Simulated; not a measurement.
# SiSnW in the AlB2 type: lattice stability ahead of a resistivity run

Question: is the lattice of SiSnW in the AlB2 type stable, and if so, what are its coupling constant and resistivity?

Program: an electronic-structure code. Level of theory: DFT PBEsol, scalar-relativistic, plane waves, PAW; PAW set soft_1. Results are calculated unless marked as measured.

The structure was built from a prototype and need not be the compound's stable phase.

**1. The structure**

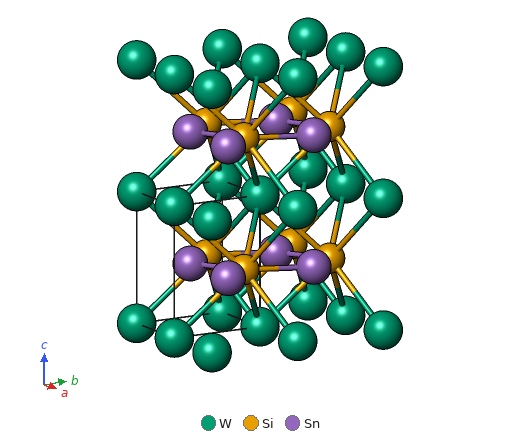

The cell as given, slightly off an axis (tungsten teal, silicon orange, tin purple). 2×2×2 cells are drawn. Bonds to atoms that aren't drawn are left out. Some periodic images of atoms are drawn too.

**2. Relaxing cell and atoms**

The structure is brought to rest under this functional.

File input.yaml:

```yaml
crystal:
  lattice:
    - [4.1023, 0.0, 0.0]
    - [-2.05115, 3.5527, 0.0]
    - [0.0, 0.0, 4.30742]
  atoms:
    - { symbol: W, position: [0.0, 0.0, 0.0] }
    - { symbol: Si, position: [0.33333333, 0.66666667, 0.5] }
    - { symbol: Sn, position: [0.66666667, 0.33333333, 0.5] }
kpoints:
  mp_grid: { grid: [9, 9, 8] }
hamiltonian:
  xc: pbesol
  pseudopotentials: { kind: paw, paw: { folder: soft_1 }, xc_functional: pbe }
scf:
  occupations: { method: gaussian, width: 0.1 }
output:
  forces: true
  stress: true
  eigenvalues: true
relax:
  adjacent_minimum: "off"
  f_tol: 0.005
  max_steps: 80
  cell: { stress_tol: 0.05 }
```

Launch:

```sh
$ dft run input.yaml --threads 4 --pin off --max-ram 12288MiB --backend cpu --events-out ev --progress --plain --runs-dir out
```

Numbers of over 12 decimals in the logs are rounded to 6 here.

The program printed:

```text
Engine: dft, aarch64-unknown-linux-gnu
Pseudopotentials: kind: paw
Pseudopotential: W, paw, valence charge 14, recommended cutoff 420 eV (normal), soft_1/W.paw
Pseudopotential: Si, paw, valence charge 4, recommended cutoff 420 eV (normal), soft_1/Si.paw
Pseudopotential: Sn, paw, valence charge 14, recommended cutoff 420 eV (normal), soft_1/Sn.paw
Functional definition: PBEsol
  exchange = pbesol_x
  correlation = pbesol_c
Crystal: 3 atoms, lattice volume = 62.777 Å³
Basis set: ecut = 420 eV, 1203 PW (Γ), exchange–correlation on 60×60×60 points (8 copies of the dense FFT grid, shifted against one another)
Bands: 20, of which v1, the nominal top of the filled ones, is band 16 counted from 1 (15 counted from 0)
Symmetry: 12 space group operations
Space group: P-6m2 (ITA 187), of the structure as read, at distance tolerance 4.0e-5 Å
k-points: 60 of 648 (time reversal used)
Non-local potential: W, projectors of the file, l = 0: 3, l = 1: 2, l = 2: 2, l = 3: 1
Non-local potential: Si, projectors of the file, l = 0: 2, l = 1: 2, l = 2: 1
Non-local potential: Sn, projectors of the file, l = 0: 2, l = 1: 2, l = 2: 2, l = 3: 1
PAW form: soft (Blöchl's): semilocal exchange-correlation on the pseudo side does not see the compensation charge
PAW frozen core: W, regenerated for the run's functional, and the local potential with it (the file was generated under x = pbe(κ = 0.804, μ = 0.219515), c = pbe(β = 0.066725))
PAW frozen core: Si, regenerated for the run's functional, and the local potential with it (the file was generated under x = pbe(κ = 0.804, μ = 0.219515), c = pbe(β = 0.066725))
PAW frozen core: Sn, regenerated for the run's functional, and the local potential with it (the file was generated under x = pbe(κ = 0.804, μ = 0.219515), c = pbe(β = 0.066725))
PAW one-centre angular grid: W, 590 points (default); XC on 64 Gauss nodes
PAW one-centre angular grid: Si, 110 points (default); XC on 64 Gauss nodes
PAW one-centre angular grid: Sn, 590 points (default); XC on 64 Gauss nodes
Initial density: superposition of atomic densities (chi_scale 0.1, normalization cell, long waves kept (reshape's long-wave potential 0.00 eV rms))
Initial wavefunctions: pseudopotential atomic-orbital guess
Functional: x = pbesol(κ = 0.804, μ = 0.123457), c = pbesol(β = 0.046)
SCF iter   1: F=—  HF=-16824.014795 eV  |F-HF|=—  |Δ(HF+E_count)|=         —  Δρ=6.72e-2  dr2=7.54e0  ethr=3.10e-3  ⟨swp⟩=6.3  Hψ=6632  notcnv=0
preconditioner: auto → Kerker (q_TF=auto, 2.438 Å⁻¹)  [metal: Δε(μ)=0.003 eV  Ē_g=6.011 eV  σ=0.100 eV  W_gap=0.02  n_scr=20 (ndim 8)  ℏωp=17.5 eV  f_vac=0.000  D(μ)=2.81/eV (n_scr^D=20)]
SCF iter   2: F=—  HF=-16822.804803 eV  |F-HF|=—  |Δ(HF+E_count)|=    1.21e0  Δρ=1.80e-2  dr2=2.51e-1  ethr=3.10e-3  ⟨swp⟩=3.2  Hψ=2503  notcnv=0  defer=2
SCF iter   3: F=—  HF=-16822.758179 eV  |F-HF|=—  |Δ(HF+E_count)|=   4.66e-2  Δρ=9.25e-3  dr2=4.80e-2  ethr=7.86e-4  ⟨swp⟩=1.8  Hψ=1526  notcnv=0  defer=2
SCF iter   4: F=—  HF=-16822.746133 eV  |F-HF|=—  |Δ(HF+E_count)|=   1.20e-2  Δρ=2.01e-3  dr2=4.02e-3  ethr=1.50e-4  ⟨swp⟩=2.1  Hψ=1594  notcnv=0  defer=2
SCF iter   5: F=—  HF=-16822.745193 eV  |F-HF|=—  |Δ(HF+E_count)|=   9.41e-4  Δρ=5.66e-4  dr2=2.25e-4  ethr=1.26e-5  ⟨swp⟩=2.2  Hψ=1629  notcnv=0  defer=1
SCF iter   6: F=—  HF=-16822.745149 eV  |F-HF|=—  |Δ(HF+E_count)|=   4.36e-5  Δρ=1.39e-4  dr2=1.76e-5  ethr=7.03e-7  ⟨swp⟩=2.3  Hψ=1770  notcnv=0  defer=1
SCF iter   7: F=—  HF=-16822.745138 eV  |F-HF|=—  |Δ(HF+E_count)|=   1.14e-5  Δρ=4.33e-5  dr2=1.06e-6  ethr=5.50e-8  ⟨swp⟩=2.0  Hψ=1883  notcnv=0  defer=1
SCF iter   8: F=-16822.745137 eV  HF=-16822.745137 eV  |F-HF|=3.74e-8  |Δ(HF+E_count)|=   3.53e-7  Δρ=9.31e-6  dr2=6.57e-8  ethr=3.13e-10  ⟨swp⟩=7.1  Hψ=5917  notcnv=0
SCF 1 converged in 8 iterations: F = -16822.745137 eV  dr2 = 6.57e-8
  greatest PAW one-centre occupation: 0.999 electrons in one spin orbital (limit 2), on the W atom at site 0 (counted from 0), in its partial waves of l = 0
relax step   1: F+E_penalty+E_count = -16822.74513736 eV  Δ(F+E_penalty+E_count) = +0.000e0 eV  max|allowed force component| = 2.005e-17 eV/Å  Δτ_max = 0.0000 Å  P = -2.859 GPa  Ω = 62.777 Å³  (8 SCF iters, dr2 threshold 1.00e-7 eV, accepted)
Crystal: 3 atoms, lattice volume = 61.072 Å³
Basis set: ecut = 420 eV, 1183 PW (Γ), exchange–correlation on 60×60×60 points (8 copies of the dense FFT grid, shifted against one another)
Initial density: handed on by an earlier stage of this run
Initial wavefunctions: those handed on with the density
iter 1 solved again at ethr=1.70e-4 eV; its pass at ethr=3.10e-3 eV (dr2=5.45e-2 eV) is discarded
SCF iter   1: F=—  HF=-16823.229696 eV  |F-HF|=—  |Δ(HF+E_count)|=         —  Δρ=9.98e-3  dr2=5.27e-2  ethr=1.70e-4  ⟨swp⟩=1.0  Hψ=7171  notcnv=0
preconditioner: auto → Kerker (q_TF=auto, 2.450 Å⁻¹)  [metal: Δε(μ)=0.016 eV  Ē_g=12.859 eV  σ=0.100 eV  W_gap=0.09  n_scr=20 (ndim 8)  ℏωp=23.3 eV  f_vac=0.000  D(μ)=5.09/eV (n_scr^D=70)]
SCF iter   2: F=—  HF=-16823.219548 eV  |F-HF|=—  |Δ(HF+E_count)|=   1.01e-2  Δρ=3.77e-3  dr2=7.46e-3  ethr=1.65e-4  ⟨swp⟩=1.1  Hψ=1204  notcnv=0
SCF iter   3: F=—  HF=-16823.218334 eV  |F-HF|=—  |Δ(HF+E_count)|=   1.21e-3  Δρ=9.41e-4  dr2=3.75e-4  ethr=2.33e-5  ⟨swp⟩=1.6  Hψ=1254  notcnv=0
SCF iter   4: F=—  HF=-16823.218321 eV  |F-HF|=—  |Δ(HF+E_count)|=   1.24e-5  Δρ=1.25e-4  dr2=7.75e-6  ethr=1.17e-6  ⟨swp⟩=2.2  Hψ=1656  notcnv=0
SCF iter   5: F=—  HF=-16823.218328 eV  |F-HF|=—  |Δ(HF+E_count)|=   6.34e-6  Δρ=3.09e-5  dr2=5.89e-7  ethr=2.42e-8  ⟨swp⟩=2.9  Hψ=2245  notcnv=0
SCF iter   6: F=-16823.218327 eV  HF=-16823.218327 eV  |F-HF|=3.63e-8  |Δ(HF+E_count)|=   9.44e-8  Δρ=8.08e-6  dr2=4.13e-8  ethr=9.37e-10  ⟨swp⟩=6.7  Hψ=5407  notcnv=0
SCF 2 converged in 6 iterations: F = -16823.218327 eV  dr2 = 4.13e-8
relax step   2: F+E_penalty+E_count = -16823.21832738 eV  Δ(F+E_penalty+E_count) = -4.732e-1 eV  max|allowed force component| = 2.390e-17 eV/Å  Δτ_max = 0.0000 Å  P = -2.959 GPa  Ω = 61.072 Å³  energy of the carried Pulay correction = +2.037e-4 eV  (6 SCF iters, dr2 threshold 3.00e-7 eV, accepted)
Crystal: 3 atoms, lattice volume = 59.445 Å³
Basis set: ecut = 420 eV, 1159 PW (Γ), exchange–correlation on 60×60×60 points (8 copies of the dense FFT grid, shifted against one another)
iter 1 solved again at ethr=1.80e-4 eV; its pass at ethr=3.10e-3 eV (dr2=5.78e-2 eV) is discarded
SCF iter   1: F=—  HF=-16823.774625 eV  |F-HF|=—  |Δ(HF+E_count)|=         —  Δρ=9.07e-3  dr2=5.68e-2  ethr=1.80e-4  ⟨swp⟩=1.0  Hψ=7212  notcnv=0
[...]
relax step   8: F+E_penalty+E_count = -16826.42510388 eV  Δ(F+E_penalty+E_count) = -4.433e-1 eV  max|allowed force component| = 7.710e-17 eV/Å  Δτ_max = 0.0000 Å  P = +4.333 GPa  Ω = 49.656 Å³  energy of the carried Pulay correction = +1.732e-3 eV  (6 SCF iters, dr2 threshold 3.00e-7 eV, accepted)
relax step   9: F+E_penalty+E_count = -16826.64644417 eV  Δ(F+E_penalty+E_count) = -2.213e-1 eV  max|allowed force component| = 1.357e-16 eV/Å  Δτ_max = 0.0000 Å  P = +1.129 GPa  Ω = 51.260 Å³  energy of the carried Pulay correction = +1.493e-3 eV  (6 SCF iters, dr2 threshold 3.00e-7 eV, accepted)
relax step  10: F+E_penalty+E_count = -16826.64370295 eV  Δ(F+E_penalty+E_count) = +2.741e-3 eV  max|allowed force component| = 2.436e-16 eV/Å  Δτ_max = 0.0000 Å  P = -2.273 GPa  Ω = 52.287 Å³  energy of the carried Pulay correction = +1.346e-3 eV  (6 SCF iters, dr2 threshold 3.00e-7 eV, rejected (line search))
relax step  11: F+E_penalty+E_count = -16826.65430704 eV  Δ(F+E_penalty+E_count) = -7.863e-3 eV  max|allowed force component| = 4.163e-17 eV/Å  Δτ_max = 0.0000 Å  P = +0.339 GPa  Ω = 51.401 Å³  energy of the carried Pulay correction = +1.473e-3 eV  (7 SCF iters, accepted)
relax step  12: F+E_penalty+E_count = -16826.65461398 eV  Δ(F+E_penalty+E_count) = -3.069e-4 eV  max|allowed force component| = 7.401e-17 eV/Å  Δτ_max = 0.0000 Å  P = -0.222 GPa  Ω = 51.620 Å³  energy of the carried Pulay correction = +1.441e-3 eV  (6 SCF iters, dr2 threshold 3.00e-7 eV, accepted)
relax step  13: F+E_penalty+E_count = -16826.65468328 eV  Δ(F+E_penalty+E_count) = -6.929e-5 eV  max|allowed force component| = 6.650e-17 eV/Å  Δτ_max = 0.0000 Å  P = -0.001 GPa  Ω = 51.540 Å³  energy of the carried Pulay correction = +1.453e-3 eV  (6 SCF iters, dr2 threshold 1.44e-7 eV, accepted)
relax step  14: F+E_penalty+E_count = -16826.65766414 eV  Δ(F+E_penalty+E_count) = -2.981e-3 eV  max|allowed force component| = 6.650e-17 eV/Å  Δτ_max = 0.0000 Å  P = +0.099 GPa  Ω = 51.540 Å³  stress off target by 1.53e-1 GPa  SCF on the basis re-selected at this cell (its energy is not comparable with the rows above)  (6 SCF iters)
relax step  15: F+E_penalty+E_count = -16826.65767928 eV  Δ(F+E_penalty+E_count) = -1.514e-5 eV  max|allowed force component| = 3.238e-16 eV/Å  Δτ_max = 0.0000 Å  P = +0.002 GPa  Ω = 51.579 Å³  energy of the carried Pulay correction = -6.322e-6 eV  (6 SCF iters, dr2 threshold 5.86e-8 eV, accepted)
iter 1 solved again at ethr=6.52e-8 eV; its pass at ethr=3.10e-3 eV (dr2=2.09e-5 eV) is discarded
SCF iter   1: F=—  HF=-16826.657675 eV  |F-HF|=—  |Δ(HF+E_count)|=         —  Δρ=1.34e-6  dr2=2.53e-10  ethr=6.52e-8  ⟨swp⟩=3.2  Hψ=9641  notcnv=0
eigensolver tolerance schedule: the retry pair's looser diagonalisation over-reported the residual by 82671.37 of it (diagonalisation noise at an unbounded share of the residual, at the tolerance the schedule requests for it); recorded, not acted on — ethr = c·dr2/N_el stays at c = 1.0e-1
SCF iter   2: F=—  HF=-16826.657687 eV  |F-HF|=—  |Δ(HF+E_count)|=   1.15e-5  Δρ=6.92e-7  dr2=1.10e-10  ethr=1.00e-12  ⟨swp⟩=3.9  Hψ=2831  notcnv=0
iter 3 did not close the SCF: its close was put off for the readings that it lacked (scf_convergence_deferred on its scf_iter line)
SCF iter   3: F=-16826.657687 eV  HF=-16826.657687 eV  |F-HF|=0.00e0  |Δ(HF+E_count)|=  3.64e-12  Δρ=3.63e-7  dr2=1.67e-11  ethr=1.00e-12  ⟨swp⟩=1.0  Hψ=1200  notcnv=0
iter 4 did not close the SCF: its close was put off for the readings that it lacked (scf_convergence_deferred on its scf_iter line)
SCF iter   4: F=-16826.657687 eV  HF=-16826.657687 eV  |F-HF|=0.00e0  |Δ(HF+E_count)|=    0.00e0  Δρ=3.53e-8  dr2=1.25e-12  ethr=1.00e-12  ⟨swp⟩=1.0  Hψ=1200  notcnv=0
iter 5 did not close the SCF: its close was put off for the readings that it lacked (scf_convergence_deferred on its scf_iter line)
SCF iter   5: F=-16826.657687 eV  HF=-16826.657687 eV  |F-HF|=0.00e0  |Δ(HF+E_count)|=    0.00e0  Δρ=1.63e-8  dr2=2.51e-13  ethr=1.00e-12  ⟨swp⟩=1.0  Hψ=1200  notcnv=0
iter 6 did not close the SCF: its close was put off for the readings that it lacked (scf_convergence_deferred on its scf_iter line)
SCF iter   6: F=-16826.657687 eV  HF=-16826.657687 eV  |F-HF|=3.64e-12  |Δ(HF+E_count)|=  7.28e-12  Δρ=8.33e-9  dr2=5.29e-14  ethr=1.00e-12  ⟨swp⟩=1.0  Hψ=1200  notcnv=0
SCF iter   7: F=-16826.657687 eV  HF=-16826.657687 eV  |F-HF|=3.64e-12  |Δ(HF+E_count)|=  3.64e-12  Δρ=1.89e-9  dr2=1.15e-15  ethr=1.00e-12  ⟨swp⟩=3.0  Hψ=4012  notcnv=0
SCF 16 converged in 7 iterations: F = -16826.657687 eV  dr2 = 1.15e-15
relax step  16: F+E_penalty+E_count = -16826.65768691 eV  Δ(F+E_penalty+E_count) = -7.628e-6 eV  max|allowed force component| = 3.130e-16 eV/Å  Δτ_max = 0.0000 Å  P = +0.002 GPa  Ω = 51.579 Å³  stress off target by 2.52e-3 GPa  SCF on the basis re-selected at this cell (its energy is not comparable with the rows above)  (7 SCF iters)
basis re-selected at this cell: Δ(F+E_penalty+E_count) = -7.628e-6 eV, ΔP = +0.000 GPa vs the last step (what re-selecting the basis moved, of the pressure what is left beyond the Pulay correction that the steps carried, after the strain that the cell walked since its last selection, with what the two solves' SCF thresholds leave and, on support functions, any second-order correction that the steps lacked; it is no m [...]
SCF converged after 7 iterations
Free energy (F): -16826.657687 eV
Harris-Foulkes:  -16826.657687 eV  (|F-HF|=3.64e-12)
Internal energy: -16826.645697 eV  (E = F + TS)
E sigma→0 (E₀):  -16826.651692 eV
Entropy (-TS):   -0.011990 eV (-3.997 meV/atom)
Fermi energy:    16.233439 eV
--- Per-component energies (eV) ---
  E_band       = -146.257005
  E_kinetic    = 633.876902
  E_local      = -1768.682266  (includes V_loc(G=0)·N_el)
  E_nonlocal   = 147.868605
  E_hartree    = 845.968580
  E_xc         = -447.876226
  E_vxc        = -361.232967  (∫ρ·V_xc dr)
  E_paw        = -13245.207740  (= ΣΔE_a)
  E_vpaw       = -490.024917  (= ΣTr[D̂ρ^β])
  E_aug_tail   = 0.000477  (compensation charges beyond the density's cutoff)
  E_ewald      = -2993.132288
  E_core_change = 0.538258  (= ΣΔE_core)
  E_smearing   = -0.011990  (= −TS)
  E_closure    = 0.000000  (closes the sum)
  Σ components = -16826.657687   (vs F -16826.657687, Δ=0.00e0)
--- Forces (eV/Å), atoms counted from 1 ---
  atom   1  W      0.00000000    -0.00000000     0.00000000
  atom   2  Si    -0.00000000    -0.00000000     0.00000000
  atom   3  Sn     0.00000000     0.00000000    -0.00000000
  max |Σ_I F_I| component: 1.06e-16 eV/Å
--- Stress (GPa, compression-positive) ---
        0.002518       0.000000       0.000000
        0.000000       0.002518      -0.000000
        0.000000      -0.000000      -0.000195
  P = ⅓ Tr σ = 0.0016 GPa (0.016 kbar)
--- Band table (eV; the first three rows and the last of 60) ---
  k-point 0: bands = [... 12 lower, 10.5436, 11.9032, 14.9399, 14.9399, 18.2095, 18.2095, 19.1456, 19.1456]
  k-point 1: bands = [... 12 lower, 10.8402, 12.6305, 14.5084, 14.5084, 18.4464, 18.4464, 18.6011, 19.0507]
  k-point 2: bands = [... 12 lower, 11.7579, 13.5546, 13.5546, 13.6508, 16.6062, 18.4422, 18.4422, 19.3211]
  k-point 59: bands = [... 12 lower, 11.4860, 12.9103, 14.5319, 15.2803, 15.7105, 16.6599, 16.7529, 20.7250]
--- Relaxed structure (14 steps of the walk, 13 accepted, 2 SCFs on fresh bases) ---
  F+E_penalty+E_count = -16826.65768691 eV   max|allowed force component| = 3.130e-16 eV/Å   (the final SCF, on the basis selected at the relaxed cell)
  cell:  # Å, volume = 51.5785 Å³
    - [4.690438, 0, 0]
    - [-2.345219, 4.062039, -1.4998060008229586e-17]
    - [0, -1.8184192271296273e-17, 2.707145]
  atoms:
    - { symbol: W, position: [0, 0, 0] }
    - { symbol: Si, position: [0.333333, 0.666667, 0.5] }
    - { symbol: Sn, position: [0.666667, 0.333333, 0.5] }
```

It took 34 s on 4 threads of Arm Neoverse V1, shared host; peak memory 0.46 GiB; 2.1 min of CPU time.

The steps of the relaxation:

| step | energy less that of the first step (eV) | largest force component (eV/Å) | pressure (GPa) | volume (Å³) |
| --- | --- | --- | --- | --- |
| 1 | 0.0000 | 0.0000 | -2.86 | 62.78 |
| 2 | -0.4732 | 0.0000 | -2.96 | 61.07 |
| 3 | -1.0177 | 0.0000 | -3.64 | 59.45 |
| 4 | -1.6137 | 0.0000 | -3.78 | 57.44 |
| 5 | -2.1915 | 0.0000 | -3.26 | 55.36 |
| 6 | -2.7238 | 0.0000 | -1.17 | 53.09 |
| 7 | -3.2367 | 0.0000 | 0.53 | 51.33 |
| 8 | -3.6800 | 0.0000 | 4.33 | 49.66 |
| 9 | -3.9013 | 0.0000 | 1.13 | 51.26 |
| 10 | -3.8986 | 0.0000 | -2.27 | 52.29 |
| 11 | -3.9092 | 0.0000 | 0.34 | 51.40 |
| 12 | -3.9095 | 0.0000 | -0.22 | 51.62 |
| 13 | -3.9095 | 0.0000 | 0.00 | 51.54 |
| 14* | -3.9125 | 0.0000 | 0.10 | 51.54 |
| 15 | -3.9125 | 0.0000 | 0.00 | 51.58 |
| 16* | -3.9125 | 0.0000 | 0.00 | 51.58 |

Relaxation steps marked * repeat the geometry before them on a plane-wave basis chosen anew for their cell, so energy and pressure can jump there. Relaxation step 10 was tried and not accepted.

Forces are held to the 12 operations that the run works with; a distortion that breaks them can't arise in this run.

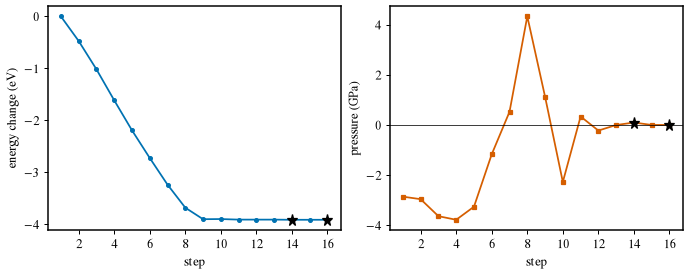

Energy and pressure along the relaxation. Stars mark steps on a basis chosen anew.

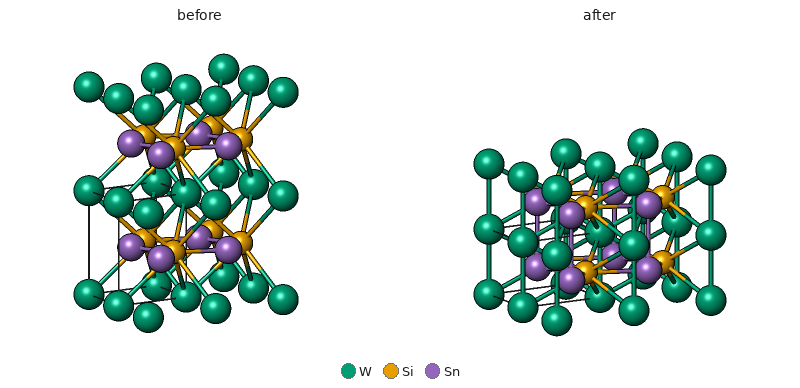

Before and after, at one scale. Bonds to atoms that aren't drawn are left out.

| cell as run | before | after | change |
| --- | --- | --- | --- |
| a (Å) | 4.102 | 4.690 | +14.3 % |
| b (Å) | 4.102 | 4.690 | +14.3 % |
| c (Å) | 4.307 | 2.707 | -37.2 % |
| volume (Å³/atom) | 20.93 | 17.19 | -17.8 % |

The relaxed structure:

```
W Si Sn
1.0
     4.69044    0.00000    0.00000
    -2.34522    4.06204    0.00000
     0.00000    0.00000    2.70714
W Si Sn
1 1 1
Direct
  0.00000 0.00000 0.00000
  0.33333 0.66667 0.50000
  0.66667 0.33333 0.50000
```

Numbers from this step:

```
pressure          : 0.001614 GPa
volume per atom   : 17.19 Å³/atom
metallic on mesh  : yes
gap on the k-mesh : 0 eV
```

The largest force is now zero by symmetry and the largest stress component 0.0025 GPa.

**3. Relaxing cell and atoms**

The relaxation is repeated from the new cell as a check.

input.yaml, the sections that differ from step 2:

```yaml
crystal:
  lattice:
    - [4.6904383041, 0.0, 0.0]
    - [-2.3452191521, 4.0620387263, 0.0]
    - [0.0, 0.0, 2.7071449682]
  atoms:
    - { symbol: W, position: [0.0, 0.0, 0.0] }
    - { symbol: Si, position: [0.3333333333, 0.6666666667, 0.5] }
    - { symbol: Sn, position: [0.6666666667, 0.3333333333, 0.5] }
kpoints:
  mp_grid: { grid: [9, 9, 12] }
# hamiltonian, scf, output, relax: as in step 2
```

The program printed:

```text
[the first part of the log is left out]
  E_paw        = -13245.321103  (= ΣΔE_a)
  E_vpaw       = -490.182054  (= ΣTr[D̂ρ^β])
  E_aug_tail   = 0.000481  (compensation charges beyond the density's cutoff)
  E_ewald      = -3000.136015
  E_core_change = 0.538258  (= ΣΔE_core)
  E_smearing   = -0.008220  (= −TS)
  E_closure    = -0.000000  (closes the sum)
  Σ components = -16826.678065   (vs F -16826.678065, Δ=0.00e0)
[...]
--- Stress (GPa, compression-positive) ---
       -0.000646      -0.000000       0.000000
        0.000000      -0.000646       0.000000
        0.000000       0.000000      -0.000635
  P = ⅓ Tr σ = -0.0006 GPa (-0.006 kbar)
--- Band table (eV; the first three rows and the last of 84) ---
[...]
--- Relaxed structure (5 steps of the walk, 4 accepted, 1 SCFs on fresh bases) ---
[...]
cell:  # Å, volume = 51.2718 Å³
    - [4.674542, 2.8769661169315518e-11, 0.0]
    - [-2.337271, 4.048273, 0.0]
    - [0.0, 0.0, 2.709376]
  atoms:
    - { symbol: W, position: [0, 0, 0.0] }
    - { symbol: Si, position: [0.333333, 0.666667, 0.5] }
    - { symbol: Sn, position: [0.666667, 0.333333, 0.5] }
```

Elapsed: 16 s, on 4 threads; peak memory 0.46 GiB.

Relaxation path:

| step | energy less that of the first step (eV) | largest force component (eV/Å) | pressure (GPa) | volume (Å³) |
| --- | --- | --- | --- | --- |
| 1 | 0.0000 | 0.0000 | -0.72 | 51.58 |
| 2 | 0.0002 | 0.0000 | 1.05 | 50.88 |
| 3 | -0.0012 | 0.0000 | -0.10 | 51.30 |
| 4 | -0.0012 | 0.0000 | 0.10 | 51.24 |
| 5 | -0.0012 | 0.0000 | 0.00 | 51.27 |
| 6 | -0.0011 | 0.0000 | 0.00 | 51.27 |

The log counts 1 steps on a newly chosen plane-wave basis, not all of them marked here; energy and pressure can jump at such steps. Relaxation step 2 was tried and not accepted.

| conventional cell, symmetrised | before | after | change |
| --- | --- | --- | --- |
| a (Å) | 4.690 | 4.675 | -0.3 % |
| b (Å) | 4.690 | 4.675 | -0.3 % |
| c (Å) | 2.707 | 2.709 | +0.1 % |
| volume (Å³/atom) | 17.19 | 17.09 | -0.6 % |

Final coordinates:

```xyz
3
Lattice="4.6745 0.0000 0.0000 -2.3373 4.0483 0.0000 0.0000 0.0000 2.7094" Properties=species:S:1:pos:R:3 pbc="T T T"
W     0.0000    0.0000    0.0000
Si    0.0000    2.6988    1.3547
Sn    2.3373    1.3494    1.3547
```

Numbers from this step:

```
pressure        : -6.42e-4 GPa
volume per atom : 17.09 Å³/atom
```

The largest force is now zero by symmetry and the largest stress component 6.5e-4 GPa.

(Continued in part 2 of 3.)

[Logs are printed without paths, hosts, clocks, repeated set-up lines and the standing remarks that a program may print on its own settings, such as how far it seeks lower states.]

[Hosts, paths, dates, database ids (printed as entryN), source tags and the programs' standing remarks are cut or masked in the printed files.]
